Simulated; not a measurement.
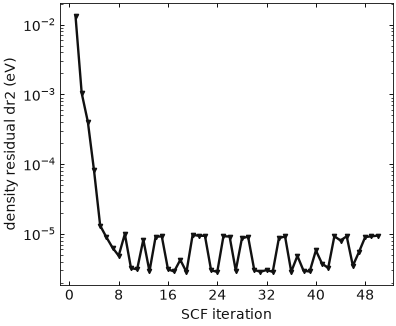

The plot shows the SCF iterations of a calculation: density residual dr2. The starting density is a sum of atomic densities corrected by a trained network.

ThSi$_{2}$ (3 atoms in the cell), run with an electronic-structure code.

```
crystal:
  lattice:
    - [4.1305162135, 0.0, 0.0]
    - [-2.0652581067, 5.4858048106, 0.0]
    - [2.0652581067, 2.3325425501, 2.7120321522]
  atoms:
    - { symbol: Th, position: [0.0, 0.0, 0.0] }
    - { symbol: Si, position: [0.8333333333, 0.5, 0.8333333333] }
    - { symbol: Si, position: [0.1666666667, 0.5, 0.1666666667] }
basis:
  ecutwfc: 420
kpoints:
  mp_grid: { grid: [9, 7, 13] }
hamiltonian:
  xc: pbe
scf:
  occupations: { method: fixed }
  max_iter: 50
output:
  forces: true
  eigenvalues: true
  stress: true
```

Launched with:
```bash
dft run input.yaml --threads 2 --pin off --max-ram 4096MiB --backend cpu --events-out ev --progress --plain --runs-dir out
```

Question: Did the calculation converge?

Answer: It did not converge: it stopped after 50 iterations. The residual stalls around 6 × 10⁻⁶ from about step 6 on.

Question: What lies behind the failure?

Answer: The input holds a fault, fixed occupations whatever the gap: scf.occupations set to {"method": "fixed"} (from {"method": "gaussian", "width": 0.1}).

Run time: the run behind this (3 atoms in its input) lasted 26 s of wall time on 2 threads of Arm Neoverse V2, with a peak memory of 0.55 GiB. The host was shared, and the program was a development build.
